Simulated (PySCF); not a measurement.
## NMR shielding calculation of Si$_{3}$H$_{5}$ClO$_{2}$F$_{2}$

The run: NMR shielding calculation of Si$_{3}$H$_{5}$ClO$_{2}$F$_{2}$, SMILES F[Si@H](O[SiH3])O[Si@H](F)Cl. Method and program: GIAO PBE0/pcSseg-1 NMR shielding, non-relativistic, gas phase (PySCF 2.14.0).

The geometry comes from this level: GFN2-xTB. Figures and captions count atoms from 1; the log counts them from 0 in places.

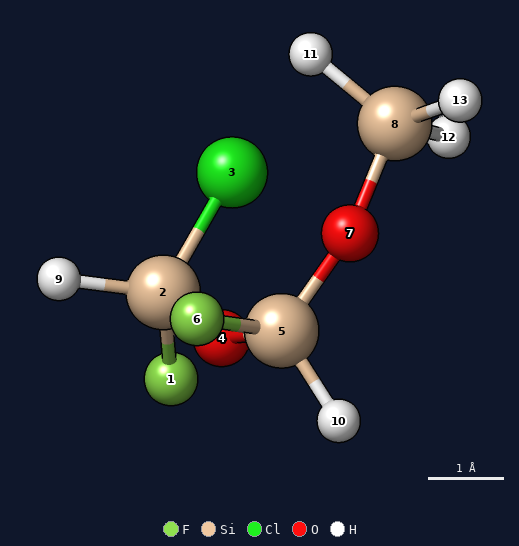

*The structure as given in the input (ball-and-stick view, seen at a tilt; atoms are numbered from 1 in the order of the input).*

Bond lengths as drawn: Cl–Si 1.98 Å, F–Si 1.60 Å, H–Si 1.44 to 1.46 Å and O–Si 1.59 to 1.64 Å.

Results in brief:

| quantity | value |
| --- | --- |
| outcome | converged |
| total energy | −1681.223016 hartree |
| HOMO | −9.37 eV |
| LUMO | 0.02 eV |
| dipole moment | 1.56 D |
| isotropic shielding, F | 300.5 to 314.2 ppm |
| isotropic shielding, Si | 387.4 to 427.4 ppm |
| isotropic shielding, Cl | 876.6 ppm |
| isotropic shielding, O | 216.8 to 289.6 ppm |
| isotropic shielding, H | 26.4 to 27.5 ppm |
| hardware | 1 CPU thread, shared host |
| wall time | 25 s |
| peak memory | 0.81 GiB |

The input:
```
{"job": {"xc": "PBE0", "basis": "pcSseg-1", "kind": "nmr", "pop": false}, "charge": 0, "multiplicity": 1}
F     -3.292964     0.397415    -1.370518
Si    -2.275864     0.429352    -0.133458
Cl    -1.366532     2.190997    -0.141693
O     -1.251717    -0.759534    -0.458506
Si     0.154477    -1.541960    -0.325153
F      0.038143    -2.373706     1.034867
O      1.379476    -0.538072    -0.154689
Si     2.176093     0.864905     0.115045
H     -3.031074     0.134476     1.058391
H      0.310812    -2.395111    -1.468953
H      1.673198     1.438431     1.361121
H      1.914207     1.722965    -1.037941
H      3.567357     0.430327     0.201816
```

The first line tells a small driver script what to run in PySCF; the rest is the geometry in Å.

Run as:
```bash
OMP_NUM_THREADS=1 python <driver script> task.json out
```

What the program printed:
```
coarse grid: 13944 points
cycle   1  E = -1680.9119707626  dE =  1.077e+00  |g| = 1.199e+00  |ddm| = 3.517e+00
cycle   2  E = -1680.6353148131  dE =  2.767e-01  |g| = 1.756e+00  |ddm| = 1.853e+00
cycle   3  E = -1681.1464712971  dE = -5.112e-01  |g| = 9.517e-02  |ddm| = 1.181e+00
cycle   4  E = -1681.1477893070  dE = -1.318e-03  |g| = 5.681e-02  |ddm| = 1.197e-01
cycle   5  E = -1681.1482924968  dE = -5.032e-04  |g| = 1.235e-02  |ddm| = 3.866e-02
cycle   6  E = -1681.1483148847  dE = -2.239e-05  |g| = 2.742e-03  |ddm| = 1.042e-02
cycle   7  E = -1681.1483161886  dE = -1.304e-06  |g| = 7.200e-04  |ddm| = 2.770e-03
final grid: 120008 points
cycle   8  E = -1681.2230015401  dE = -2.225e-05  |g| = 9.567e-03  |ddm| = 1.353e-02
cycle   9  E = -1681.2229830228  dE =  1.852e-05  |g| = 1.397e-02  |ddm| = 1.303e-02
cycle  10  E = -1681.2230154813  dE = -3.246e-05  |g| = 7.793e-04  |ddm| = 8.250e-03
cycle  11  E = -1681.2230155590  dE = -7.769e-08  |g| = 2.693e-04  |ddm| = 6.169e-04
cycle  12  E = -1681.2230155699  dE = -1.083e-08  |g| = 5.076e-05  |ddm| = 1.852e-04
cycle  13  E = -1681.2230155702  dE = -3.388e-10  |g| = 1.498e-05  |ddm| = 4.240e-05
```

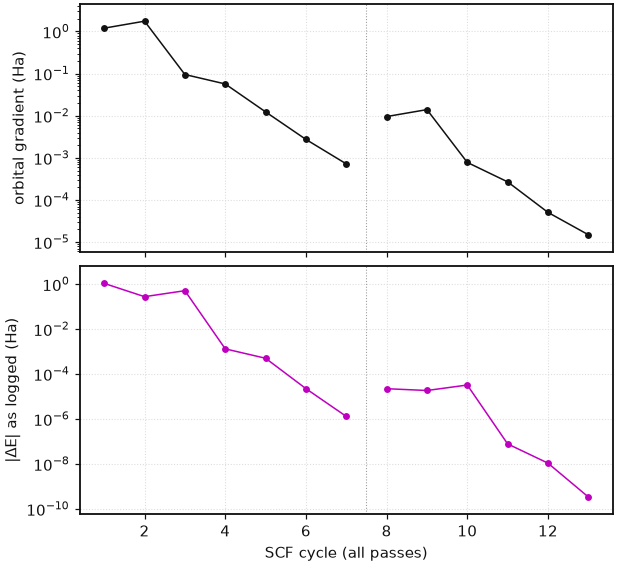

*Convergence of the self-consistent field: orbital gradient and size of the energy change against the SCF cycle. The dotted line marks the change from a coarse to the final integration grid.*

The first 7 cycles use a coarse grid, the final grid takes over at cycle 8, and the field converges after 13 cycles in all.

```
converged SCF energy = -1681.2230155702

GIAO shielding tensors (ppm)
atom      isotropic    diamagn.    paramagn.     s11        s22        s33       span
  0 F      300.549     466.007    -165.457    242.967    287.401    371.281    128.314
  1 Si     394.263     878.938    -484.675    379.327    392.793    410.669     31.343
  2 Cl     876.596    1151.412    -274.816    780.224    820.887   1028.678    248.453
  3 O      216.762     400.089    -183.327    180.639    197.475    272.171     91.532
  4 Si     427.434     881.138    -453.705    411.800    425.071    445.431     33.631
  5 F      314.159     469.487    -155.328    265.389    279.184    397.904    132.515
  6 O      289.616     400.053    -110.436    269.798    288.498    310.553     40.755
  7 Si     387.430     880.055    -492.625    355.817    360.720    445.752     89.935
  8 H       26.616      28.738      -2.122     22.828     23.688     33.333     10.505
  9 H       27.493      29.299      -1.806     23.621     24.436     34.422     10.801
 10 H       26.426      31.032      -4.606     23.165     25.645     30.468      7.303
 11 H       26.402      30.600      -4.198     23.023     25.730     30.452      7.429
 12 H       26.517      28.531      -2.013     22.603     24.776     32.173      9.571
```

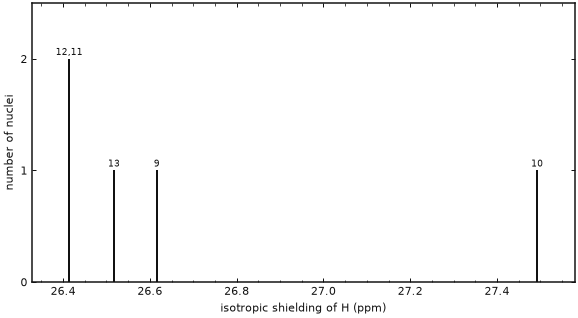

*Isotropic shieldings of the hydrogen nuclei in this fixed geometry, labelled by atom number; shielding grows to the right, so chemical shift grows to the left.*

The least shielded is H12 (26.4 ppm), the most shielded H10 (27.5 ppm).

Hardware used: one thread of Arm Neoverse V1. The machine was shared with other jobs.
